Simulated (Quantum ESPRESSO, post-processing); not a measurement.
# AlP/GaP(110) interfaces, stepped through the in-plane cubic lattice constant, part 7 of 10

What law, if any, do the results for AlP/GaP(110) interfaces follow against the in-plane cubic lattice constant?

Quantum ESPRESSO 7.5; plane-wave DFT, PBE, GBRV ultrasoft pseudopotentials.

So far. Step 11 (Variable-cell relaxation, 5.447 Å):  The last row is no step: it is a fresh SCF in the final cell with a new plane-wave basis, +0 meV from the row before. Step 13 (Relaxing cell and ions, 5.447 Å):  The last row is no step: it is a fresh SCF in the final cell with a new plane-wave basis, +0 meV from the row before.

The structure was built from a prototype and need not be the compound's stable phase.

**14. Self-consistent run, 5.447 Å**

m1.bulk.in reads:

```
&control
  prefix = 'm1.bulk'
  outdir = './out'
  pseudo_dir = './pseudo'
  calculation = 'scf'
  tprnfor = .true.
/
&system
  ibrav = 0
  nat = 4
  ntyp = 2
  ecutwfc = 40
  ecutrho = 200
  occupations = 'smearing'
  smearing = 'fd'
  degauss = 0.002
  nbnd = 28
/
&electrons
  conv_thr = 1e-09
  mixing_beta = 0.4
  electron_maxstep = 120
/
ATOMIC_SPECIES
  Ga  69.7230  ga_pbe_v1.4.uspp.F.UPF
  P   30.9738  p_pbe_v1.5.uspp.F.UPF
CELL_PARAMETERS angstrom
  5.44700000000000 0.00000000000000 0.00000000000000
  0.00000000000000 3.85161063700000 0.00000000000000
  0.00000000000000 0.00000000000000 3.91897842000000
ATOMIC_POSITIONS crystal
  Ga  -0.001195782200 0.000000000000 0.000000000000
  P   0.251196623300 0.500000000000 0.000000000000
  Ga  0.498802522900 0.500000000000 0.500000000000
  P   0.751196636100 0.000000000000 0.500000000000
K_POINTS automatic
  6 8 8 0 0 0
```

The run is started by

```bash
> OMP_NUM_THREADS=1 mpirun -n 4 pw.x -nk 4 -in m1.bulk.in > m1.bulk.out
```

What it wrote:

```text
[banner, memory and clock lines left out]
Program PWSCF v.7.5 starts
[...]
Message from routine setup:
[...]
number of electrons       =        48.00
     number of Kohn-Sham states=           28
     kinetic-energy cutoff     =      40.0000  Ry
     charge density cutoff     =     200.0000  Ry
[...]
number of k points=   100  Fermi-Dirac smearing, width (Ry)=  0.0020
[...]
Dense  grid:    26555 G-vectors     FFT dimensions: (  48,  36,  36)
[...]
Starting wfcs are   32 randomized atomic wfcs
[...]
estimated scf accuracy    <      13.98057574 Ry
[...]
estimated scf accuracy    <       1.77145733 Ry
[...]
estimated scf accuracy    <       0.19499434 Ry
[...]
estimated scf accuracy    <       0.00992759 Ry
[...]
estimated scf accuracy    <       0.00047072 Ry
[...]
estimated scf accuracy    <       0.00039723 Ry
[...]
estimated scf accuracy    <       0.00000226 Ry
[...]
estimated scf accuracy    <       0.00000457 Ry
[...]
estimated scf accuracy    <       0.00000002 Ry
[...]
estimated scf accuracy    <       0.00000001 Ry
[...]
the Fermi energy is     8.0767 ev
!    total energy              =    -861.84174504 Ry
     estimated scf accuracy    <          5.9E-10 Ry
     smearing contrib. (-TS)   =      -0.00000000 Ry
     internal energy E=F+TS    =    -861.84174504 Ry
[...]
one-electron contribution =    -796.18351134 Ry
     hartree contribution      =     414.63947440 Ry
     xc contribution           =    -108.98125248 Ry
     ewald contribution        =    -371.31645561 Ry
     convergence has been achieved in  11 iterations
[...]
Total force =     0.000003     Total SCF correction =     0.000003
[...]
```

Elapsed: 32 s, on 4 MPI ranks of Arm Neoverse V2, shared host; peak memory 0.41 GiB.

Read from the output:

```
free energy                          : -11725.9543 eV
Fermi energy                         : 8.077 eV
valence top, on the run's zero       : 7.569 eV
conduction bottom, on the run's zero : 9.057 eV
gap by band count                    : 1.488 eV
```

**15. Self-consistent run, 5.447 Å**

System of this step: AlP/GaP(110) superlattice, 6 + 6 layers, a = 5.447 Å in the plane. The cell holds 24 atoms: 6 Al, 12 P and 6 Ga. Its edges and angles: a = 5.447 Å, b = 3.852 Å, c = 23.539 Å, α = 90.0°, β = 90.0°, γ = 90.0°. The structure's axis is c.

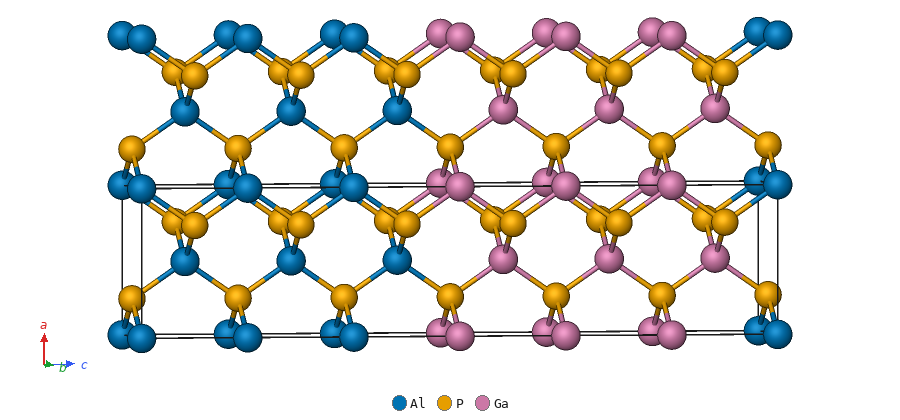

The cell of this step (aluminium blue, phosphorus orange, gallium pink). 2×1×1 cells are drawn. Some periodic images of atoms are drawn too.

m1.scf.in reads:

```
&control
  prefix = 'm1.scf'
  outdir = './out'
  pseudo_dir = './pseudo'
  calculation = 'scf'
  tprnfor = .true.
/
&system
  ibrav = 0
  nat = 24
  ntyp = 3
  ecutwfc = 40
  ecutrho = 200
  occupations = 'smearing'
  smearing = 'fd'
  degauss = 0.002
/
&electrons
  conv_thr = 1e-08
  mixing_beta = 0.4
  electron_maxstep = 160
  mixing_mode = 'TF'
  mixing_ndim = 12
/
ATOMIC_SPECIES
  Al  26.9815  al_pbe_v1.uspp.F.UPF
  P   30.9738  p_pbe_v1.5.uspp.F.UPF
  Ga  69.7230  ga_pbe_v1.4.uspp.F.UPF
CELL_PARAMETERS angstrom
  5.44700000000000 0.00000000000000 0.00000000000000
  0.00000000000000 3.85161063700000 0.00000000000000
  0.00000000000000 0.00000000000000 23.53920664500000
ATOMIC_POSITIONS crystal
  Al  -0.001472584700 0.000000000000 0.000000000000
  P   0.251472585300 0.500000000000 0.000000000000
  Al  0.498527412900 0.500000000000 0.083423028104
  P   0.751472586400 0.000000000000 0.083423028104
  Al  -0.001472584700 0.000000000000 0.166846056209
  P   0.251472585300 0.500000000000 0.166846056209
  Al  0.498527412900 0.500000000000 0.250269084313
  P   0.751472586400 0.000000000000 0.250269084313
  Al  -0.001472584700 0.000000000000 0.333692112417
  P   0.251472585300 0.500000000000 0.333692112417
  Al  0.498527412900 0.500000000000 0.417115140522
  P   0.751472586400 0.000000000000 0.417115140522
  Ga  -0.001195782200 0.000000000000 0.500538168626
  P   0.251196623300 0.500000000000 0.500538168626
  Ga  0.498802522900 0.500000000000 0.583781807188
  P   0.751196636100 0.000000000000 0.583781807188
  Ga  -0.001195782200 0.000000000000 0.667025445751
  P   0.251196623300 0.500000000000 0.667025445751
  Ga  0.498802522900 0.500000000000 0.750269084313
  P   0.751196636100 0.000000000000 0.750269084313
  Ga  -0.001195782200 0.000000000000 0.833512722875
  P   0.251196623300 0.500000000000 0.833512722875
  Ga  0.498802522900 0.500000000000 0.916756361438
  P   0.751196636100 0.000000000000 0.916756361438
K_POINTS automatic
  4 6 1 0 0 0
```

The run is started by

```bash
> OMP_NUM_THREADS=1 mpirun -n 4 pw.x -nk 2 -in m1.scf.in > m1.scf.out
```

What it wrote:

```text
[banner, memory and clock lines left out]
Program PWSCF v.7.5 starts
[...]
Message from routine setup:
[...]
number of electrons       =       192.00
     number of Kohn-Sham states=          115
     kinetic-energy cutoff     =      40.0000  Ry
     charge density cutoff     =     200.0000  Ry
[...]
number of k points=    12  Fermi-Dirac smearing, width (Ry)=  0.0020
[...]
Dense  grid:   159223 G-vectors     FFT dimensions: (  48,  36, 216)
[...]
Starting wfcs are  144 randomized atomic wfcs
[...]
negative rho (up, down):  1.927E-04 0.000E+00
[...]
estimated scf accuracy    <    1960.70560879 Ry
[...]
negative rho (up, down):  9.447E-01 0.000E+00
[...]
estimated scf accuracy    <    1323.33366531 Ry
[...]
negative rho (up, down):  2.874E-01 0.000E+00
[...]
estimated scf accuracy    <      29.35101037 Ry
[...]
negative rho (up, down):  4.285E-03 0.000E+00
[...]
estimated scf accuracy    <       7.94588304 Ry
[...]
negative rho (up, down):  3.761E-03 0.000E+00
[...]
estimated scf accuracy    <      46.12602918 Ry
[...]
negative rho (up, down):  4.724E-03 0.000E+00
[...]
estimated scf accuracy    <      30.18494085 Ry
[...]
negative rho (up, down):  1.850E-02 0.000E+00
[...]
estimated scf accuracy    <       2.37003206 Ry
[...]
negative rho (up, down):  1.392E-02 0.000E+00
[...]
estimated scf accuracy    <       0.78925584 Ry
[...]
negative rho (up, down):  3.478E-03 0.000E+00
[...]
estimated scf accuracy    <       0.65873252 Ry
[...]
estimated scf accuracy    <       0.44578997 Ry
[...]
estimated scf accuracy    <       0.26935951 Ry
[...]
negative rho (up, down):  1.245E-05 0.000E+00
[...]
estimated scf accuracy    <       0.18279479 Ry
[...]
negative rho (up, down):  7.745E-07 0.000E+00
[...]
estimated scf accuracy    <       0.06582344 Ry
[...]
estimated scf accuracy    <       0.03377035 Ry
[...]
estimated scf accuracy    <       0.00567433 Ry
[...]
estimated scf accuracy    <       0.00350510 Ry
[...]
estimated scf accuracy    <       0.00051317 Ry
[...]
estimated scf accuracy    <       0.00004854 Ry
[...]
estimated scf accuracy    <       0.00001591 Ry
[...]
estimated scf accuracy    <       0.00000122 Ry
[...]
estimated scf accuracy    <       0.00000075 Ry
[...]
estimated scf accuracy    <       0.00000021 Ry
[...]
estimated scf accuracy    <       0.00000005 Ry
[...]
estimated scf accuracy    <       0.00000003 Ry
[...]
estimated scf accuracy    <       0.00000002 Ry
[...]
estimated scf accuracy    <       0.00000002 Ry
[...]
the Fermi energy is     7.0436 ev
!    total energy              =   -2719.42524764 Ry
     estimated scf accuracy    <          7.0E-09 Ry
     smearing contrib. (-TS)   =      -0.00000000 Ry
     internal energy E=F+TS    =   -2719.42524764 Ry
[...]
one-electron contribution =   -5341.62012714 Ry
     hartree contribution      =    2738.11629194 Ry
     xc contribution           =    -388.36402195 Ry
     ewald contribution        =     272.44260952 Ry
     convergence has been achieved in  27 iterations
[...]
Total force =     0.006065     Total SCF correction =     0.000530
[...]
```

The job ended after 6.7 min (4 MPI ranks; peak memory 1.5 GiB).

Numbers from this step:

| Quantity | Value |
| --- | --- |
| free energy | -36999.6654 eV |
| Fermi energy | 7.044 eV |

**16. The line-up**

Read from the output:

```
mean potential in the stack, first crystal                       : 2.173 eV
valence top over the bulk's mean potential, first crystal        : 3.854 eV
conduction bottom over the bulk's mean potential, first crystal  : 5.340 eV
slope of the running mean in the stack, first crystal            : -1.92e-4 eV/Å
period along the stack, first crystal                            : 3.927 Å
mean potential in the stack, second crystal                      : 1.978 eV
valence top over the bulk's mean potential, second crystal       : 4.520 eV
conduction bottom over the bulk's mean potential, second crystal : 6.008 eV
slope of the running mean in the stack, second crystal           : 2.14e-4 eV/Å
period along the stack, second crystal                           : 3.919 Å
```

**17. Relaxing cell and ions, 5.533 Å**

System of this step: AlP, held at a = 5.533 Å in the (110) plane. The structure is orthorhombic, space group Imm2 (No. 44). The conventional cell has a = 3.894 Å, b = 3.912 Å, c = 5.533 Å, α = 90.00°, β = 90.00°, γ = 90.00°. Nearest to Al lie 4 P at 2.39 to 2.40 Å. Nearest to P lie 4 Al at 2.39 to 2.40 Å. Farther neighbours are not listed.

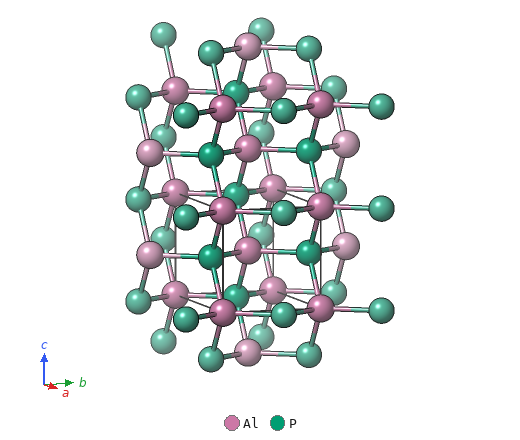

The cell of this step (aluminium pink, phosphorus teal). 1×1×2 cells are drawn. Some periodic images of atoms are drawn too.

m6.first.relax.in reads:

```
&control
  prefix = 'm6.first.relax'
  outdir = './out'
  pseudo_dir = './pseudo'
  nstep = 70
  forc_conv_thr = 0.0004
  calculation = 'vc-relax'
/
&system
  ibrav = 0
  nat = 4
  ntyp = 2
  ecutwfc = 48
  ecutrho = 240
  occupations = 'smearing'
  smearing = 'fd'
  degauss = 0.002
/
&electrons
  conv_thr = 1e-09
  mixing_beta = 0.4
  electron_maxstep = 120
/
&ions
/
&cell
  cell_dofree = 'z'
  press_conv_thr = 0.4
/
ATOMIC_SPECIES
  Al  26.9815  al_pbe_v1.uspp.F.UPF
  P   30.9738  p_pbe_v1.5.uspp.F.UPF
CELL_PARAMETERS angstrom
  5.53300000000000 0.00000000000000 0.00000000000000
  0.00000000000000 3.91242182030517 0.00000000000000
  0.00000000000000 0.00000000000000 3.89403343774973
ATOMIC_POSITIONS crystal
  Al  0.000000000000 0.000000000000 0.000000000000
  P   0.250000000000 0.500000000000 0.000000000000
  Al  0.500000000000 0.500000000000 0.500000000000
  P   0.750000000000 0.000000000000 0.500000000000
K_POINTS automatic
  3 4 4 0 0 0
```

The run is started by

```bash
> OMP_NUM_THREADS=1 mpirun -n 4 pw.x -nk 2 -in m6.first.relax.in > m6.first.relax.out
```

What it wrote:

```text
[banner, memory and clock lines left out]
Program PWSCF v.7.5 starts
[...]
Message from routine setup:
[...]
number of electrons       =        16.00
     number of Kohn-Sham states=           12
     kinetic-energy cutoff     =      48.0000  Ry
     charge density cutoff     =     240.0000  Ry
[...]
number of k points=    18  Fermi-Dirac smearing, width (Ry)=  0.0020
[...]
Dense  grid:    35779 G-vectors     FFT dimensions: (  54,  40,  40)
[...]
Starting wfcs are   16 randomized atomic wfcs
[...]
estimated scf accuracy    <       0.18525691 Ry
[...]
estimated scf accuracy    <       0.02697821 Ry
[...]
estimated scf accuracy    <       0.00453746 Ry
[...]
estimated scf accuracy    <       0.00002363 Ry
[...]
estimated scf accuracy    <       0.00000767 Ry
[...]
estimated scf accuracy    <       0.00000045 Ry
[...]
estimated scf accuracy    <       0.00000019 Ry
[...]
estimated scf accuracy    <       0.00000002 Ry
[...]
the Fermi energy is     5.4664 ev
!    total energy              =     -44.63090892 Ry
     estimated scf accuracy    <          1.7E-10 Ry
     smearing contrib. (-TS)   =      -0.00000000 Ry
     internal energy E=F+TS    =     -44.63090892 Ry
[...]
one-electron contribution =       6.45145547 Ry
     hartree contribution      =       3.81924313 Ry
     xc contribution           =     -20.42798238 Ry
     ewald contribution        =     -34.47362514 Ry
     convergence has been achieved in   9 iterations
[...]
Total force =     0.002606     Total SCF correction =     0.000009
[...]
estimated scf accuracy    <       0.00000020 Ry
[...]
estimated scf accuracy    <       0.00000004 Ry
[...]
estimated scf accuracy    <          4.3E-09 Ry
[...]
the Fermi energy is     5.4647 ev
!    total energy              =     -44.63091446 Ry
     estimated scf accuracy    <          1.8E-10 Ry
     smearing contrib. (-TS)   =      -0.00000000 Ry
     internal energy E=F+TS    =     -44.63091446 Ry
[...]
one-electron contribution =       6.45204789 Ry
     hartree contribution      =       3.81913062 Ry
     xc contribution           =     -20.42804241 Ry
     ewald contribution        =     -34.47405056 Ry
     convergence has been achieved in   4 iterations
[...]
Total force =     0.001617     Total SCF correction =     0.000016
[...]
estimated scf accuracy    <       0.00000021 Ry
[...]
estimated scf accuracy    <       0.00000005 Ry
[...]
estimated scf accuracy    <          4.6E-09 Ry
[...]
estimated scf accuracy    <          3.3E-10 Ry
[...]
estimated scf accuracy    <          1.8E-11 Ry
[...]
the Fermi energy is     5.4643 ev
!    total energy              =     -44.63091796 Ry
     estimated scf accuracy    <          5.7E-12 Ry
     smearing contrib. (-TS)   =      -0.00000000 Ry
     internal energy E=F+TS    =     -44.63091796 Ry
[...]
one-electron contribution =       6.45450842 Ry
     hartree contribution      =       3.81870031 Ry
     xc contribution           =     -20.42834104 Ry
     ewald contribution        =     -34.47578565 Ry
     convergence has been achieved in   6 iterations
[...]
Total force =     0.000593     Total SCF correction =     0.000003
[...]
estimated scf accuracy    <       0.00000011 Ry
[...]
estimated scf accuracy    <       0.00000003 Ry
[...]
estimated scf accuracy    <          2.2E-09 Ry
[...]
estimated scf accuracy    <          3.9E-10 Ry
[...]
estimated scf accuracy    <          2.1E-11 Ry
[...]
the Fermi energy is     5.4657 ev
!    total energy              =     -44.63091907 Ry
     estimated scf accuracy    <          7.6E-12 Ry
     smearing contrib. (-TS)   =      -0.00000000 Ry
     internal energy E=F+TS    =     -44.63091907 Ry
[...]
one-electron contribution =       6.45856872 Ry
     hartree contribution      =       3.81801219 Ry
     xc contribution           =     -20.42885551 Ry
     ewald contribution        =     -34.47864447 Ry
     convergence has been achieved in   6 iterations
[...]
Total force =     0.000111     Total SCF correction =     0.000003
[...]
estimated scf accuracy    <          7.7E-09 Ry
[...]
estimated scf accuracy    <          1.9E-09 Ry
[...]
estimated scf accuracy    <          6.3E-11 Ry
[...]
the Fermi energy is     5.4672 ev
!    total energy              =     -44.63091928 Ry
     estimated scf accuracy    <          5.9E-12 Ry
     smearing contrib. (-TS)   =      -0.00000000 Ry
     internal energy E=F+TS    =     -44.63091928 Ry
[...]
one-electron contribution =       6.46090241 Ry
     hartree contribution      =       3.81762527 Ry
     xc contribution           =     -20.42915926 Ry
     ewald contribution        =     -34.48028769 Ry
     convergence has been achieved in   4 iterations
[...]
Total force =     0.000154     Total SCF correction =     0.000001
[...]
number of electrons       =        16.00
     number of Kohn-Sham states=           12
     kinetic-energy cutoff     =      48.0000  Ry
     charge density cutoff     =     240.0000  Ry
[...]
number of k points=    18  Fermi-Dirac smearing, width (Ry)=  0.0020
[...]
Dense  grid:    35759 G-vectors     FFT dimensions: (  54,  40,  40)
[...]
Starting wfcs are   16 randomized atomic wfcs
[...]
estimated scf accuracy    <       0.18972199 Ry
[...]
estimated scf accuracy    <       0.02549977 Ry
[...]
estimated scf accuracy    <       0.00429565 Ry
[...]
estimated scf accuracy    <       0.00001939 Ry
[...]
estimated scf accuracy    <       0.00000742 Ry
[...]
estimated scf accuracy    <       0.00001164 Ry
[...]
estimated scf accuracy    <       0.00000011 Ry
[...]
estimated scf accuracy    <       0.00000006 Ry
[...]
estimated scf accuracy    <          1.7E-09 Ry
[...]
estimated scf accuracy    <          1.4E-10 Ry
[...]
estimated scf accuracy    <          1.0E-10 Ry
[...]
the Fermi energy is     5.3860 ev
!    total energy              =     -44.63091923 Ry
     estimated scf accuracy    <          3.0E-12 Ry
     smearing contrib. (-TS)   =      -0.00000000 Ry
     internal energy E=F+TS    =     -44.63091923 Ry
[...]
one-electron contribution =       6.46090236 Ry
     hartree contribution      =       3.81762495 Ry
     xc contribution           =     -20.42915885 Ry
     ewald contribution        =     -34.48028769 Ry
     convergence has been achieved in  12 iterations
[...]
Total force =     0.000153     Total SCF correction =     0.000001
[...]
```

It took 18 s on 4 MPI ranks; peak memory 0.34 GiB.

Little changed from the start: no atom moved by 0.005 Å and no cell edge by 0.1 %.

 The last row is no step: it is a fresh SCF in the final cell with a new plane-wave basis, +0 meV from the row before.

Read from the output:

| Property | Result |
| --- | --- |
| free energy | -607.2346 eV |
| Fermi energy | 5.386 eV |

**18. Self-consistent run, 5.533 Å**

m6.first.bulk.in reads:

```
&control
  prefix = 'm6.first.bulk'
  outdir = './out'
  pseudo_dir = './pseudo'
  calculation = 'scf'
  tprnfor = .true.
/
&system
  ibrav = 0
  nat = 4
  ntyp = 2
  ecutwfc = 40
  ecutrho = 200
  occupations = 'smearing'
  smearing = 'fd'
  degauss = 0.002
  nbnd = 12
/
&electrons
  conv_thr = 1e-09
  mixing_beta = 0.4
  electron_maxstep = 120
/
ATOMIC_SPECIES
  Al  26.9815  al_pbe_v1.uspp.F.UPF
  P   30.9738  p_pbe_v1.5.uspp.F.UPF
CELL_PARAMETERS angstrom
  5.53300000000000 0.00000000000000 0.00000000000000
  0.00000000000000 3.91242182000000 0.00000000000000
  0.00000000000000 0.00000000000000 3.89183627800000
ATOMIC_POSITIONS crystal
  Al  0.000381049800 0.000000000000 0.000000000000
  P   0.249618941800 0.500000000000 0.000000000000
  Al  0.500381044800 0.500000000000 0.500000000000
  P   0.749618963700 0.000000000000 0.500000000000
K_POINTS automatic
  6 8 8 0 0 0
```

The run is started by

```bash
> OMP_NUM_THREADS=1 mpirun -n 4 pw.x -nk 4 -in m6.first.bulk.in > m6.first.bulk.out
```

What it wrote:

```text
[banner, memory and clock lines left out]
Program PWSCF v.7.5 starts
[...]
Message from routine setup:
[...]
number of electrons       =        16.00
     number of Kohn-Sham states=           12
     kinetic-energy cutoff     =      40.0000  Ry
     charge density cutoff     =     200.0000  Ry
[...]
number of k points=   100  Fermi-Dirac smearing, width (Ry)=  0.0020
[...]
Dense  grid:    27183 G-vectors     FFT dimensions: (  48,  36,  36)
[...]
Starting wfcs are   16 randomized atomic wfcs
[...]
estimated scf accuracy    <       0.18123748 Ry
[...]
estimated scf accuracy    <       0.02628340 Ry
[...]
estimated scf accuracy    <       0.00443488 Ry
[...]
estimated scf accuracy    <       0.00002178 Ry
[...]
estimated scf accuracy    <       0.00000592 Ry
[...]
estimated scf accuracy    <       0.00000051 Ry
[...]
estimated scf accuracy    <       0.00000020 Ry
[...]
the Fermi energy is     5.4611 ev
!    total energy              =     -44.63548141 Ry
     estimated scf accuracy    <          7.8E-10 Ry
     smearing contrib. (-TS)   =      -0.00000000 Ry
     internal energy E=F+TS    =     -44.63548141 Ry
[...]
one-electron contribution =       6.46487031 Ry
     hartree contribution      =       3.80392777 Ry
     xc contribution           =     -20.42399178 Ry
     ewald contribution        =     -34.48028770 Ry
     convergence has been achieved in   8 iterations
[...]
Total force =     0.000126     Total SCF correction =     0.000026
[...]
```

Wall time 9.7 s (4 MPI ranks); peak memory 0.35 GiB; 39 s of CPU time.

This step gave:

* free energy: -607.2967 eV
* Fermi energy: 5.461 eV
* valence top, on the run's zero: 4.713 eV
* conduction bottom, on the run's zero: 6.332 eV
* gap by band count: 1.619 eV

(Continued in part 8 of 10.)

[Logs are printed without paths, hosts, clocks, repeated set-up lines and the standing remarks that a program may print on its own settings, such as how far it seeks lower states.]

[Hosts, paths, dates, database ids (printed as entryN), source tags and the programs' standing remarks are cut or masked in the printed files.]

[Maps of the electrostatic potential energy from the unnamed code leave out the sawtooth potential of an applied field or a dipole correction, so their vacuum need not be flat; planar profiles and work functions include it.]
